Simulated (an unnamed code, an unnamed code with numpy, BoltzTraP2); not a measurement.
# BaTlI3 (invented, perovskite type): Seebeck coefficient, 900 K against p-type doping, fitted and tested on a withheld row

System: BaTlI3 (invented, perovskite type), 1 Tl, 1 Ba and 3 I in the cell, space group Pm-3m. Cell as run: a = 6.566, b = 6.566, c = 6.566 Å, angles 90.0, 90.0, 90.0°, 5 atoms. From the study “BaTlI3 (invented, perovskite type): band edges, effective masses and transport”.

Method: DFT PBEsol, scalar-relativistic, plane waves, PAW (unnamed code). Settings shared by all rows: cutoff 420 eV. The valence top is 3-fold degenerate, so holes have several branches whose masses depend on direction. Spin–orbit coupling, left out here, would split a branch off, which lowers the hole density of states and the p-type Seebeck coefficient. Semilocal functionals usually give gaps that are too small, and light masses that are too light along with them. Spin–orbit coupling is left out, which can shift and split bands of the heavier elements. The structure was built on a prototype and is not known to exist; its stability against other structures was not tested.

Boltzmann transport in rigid bands with a constant relaxation time, without phonon drag. Mean of the diagonal.

Results; the value marked ? is withheld:

```csv
p-type doping (cm⁻³),"Seebeck coefficient, 900 K (μV/K)"
1.000e17,1003.6
1.000e18,805.2
3.000e18,710.5
1.000e19,606.7
3.000e19,512.1
1.000e20,?
3.000e20,314.0
1.000e21,211.5
```

Q: What Seebeck coefficient, 900 K should the row at p-type doping = 1.000e20 cm⁻³ hold? Fit a suitable law to the other rows.

**Law.** For a non-degenerate semiconductor the Seebeck coefficient moves by (k/e) ln 10 = 198 μV/K for each decade of carriers, a straight line in log10 n. Only rows with |S| over 200 μV/K (a picked bound, near the onset of degeneracy) and past any maximum of |S| are used. In symbols, S = c0 + c1 log10 n, with Seebeck coefficient, 900 K in μV/K.

**Fit.** Least squares on 7 rows: the means are 19.0616 for log10 n and 594.8 for the value; the sums about the means are Sxx = 11.656 and Sxy = -2309.3. So c1 = Sxy/Sxx = -198.12 and c0 = 594.8 − c1 × 19.0616 = 4371.29.

```csv
p-type doping (cm⁻³),log10 n,computed,fit,computed − fit
1.000e17,17,1003.6,1003.25,0.35
1.000e18,18,805.2,805.13,0.07
3.000e18,18.477,710.5,710.63,-0.13
1.000e19,19,606.7,607.01,-0.31
3.000e19,19.477,512.1,512.51,-0.41
3.000e20,20.477,314.0,314.39,-0.39
1.000e21,21,211.5,210.77,0.73
```

The slope is -198 μV/K a decade, 100 % of the non-degenerate 198.

**Prediction.** At p-type doping = 1.000e20 cm⁻³, log10 n = 20, so the law predicts 408.89 μV/K. The computed value is 408.4 μV/K, 0.49 below the prediction (0.1 % of it). The row lies between fitted rows, so this is an interpolation. The miss is about equal to the rms residual of the fit, 0.39.

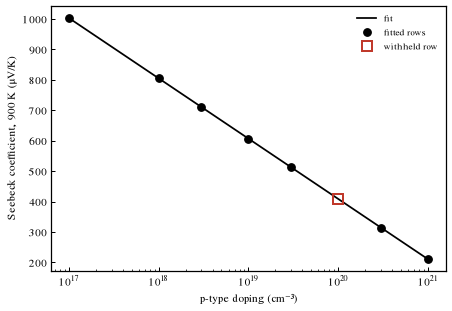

The rows, the fitted law and the withheld row.

Measured cost of this study's runs, whether or not they are used above (unnamed code, PBEsol, BaTlI3, 5 atoms, k-mesh 4×4×4, cutoff 420 eV), all on 4 threads of AMD EPYC 9R45 (Zen 5), shared host:

| run | dense mesh | runs | wall time |
| --- | --- | --- | --- |
| SCF | – | 2 | 1 to 1.2 s each |
| cell relaxation | – | 3 | 2.1 to 7 s each |
| SCF, dense-mesh levels and bands, from a saved state | 8×8×8 | 1 | 4.2 s |
| SCF and states at listed k-points, from a saved state | – | 3 | 2 to 11 s each |

[Launcher and loader lines and one remark on files are left out of these logs.]

[Logs are printed without paths, hosts, clocks, repeated set-up lines and the standing remarks that a program may print on its own settings, such as how far it seeks lower states.]

[Hosts, paths, dates, database ids (printed as entryN), source tags and the programs' standing remarks are cut or masked in the printed files.]
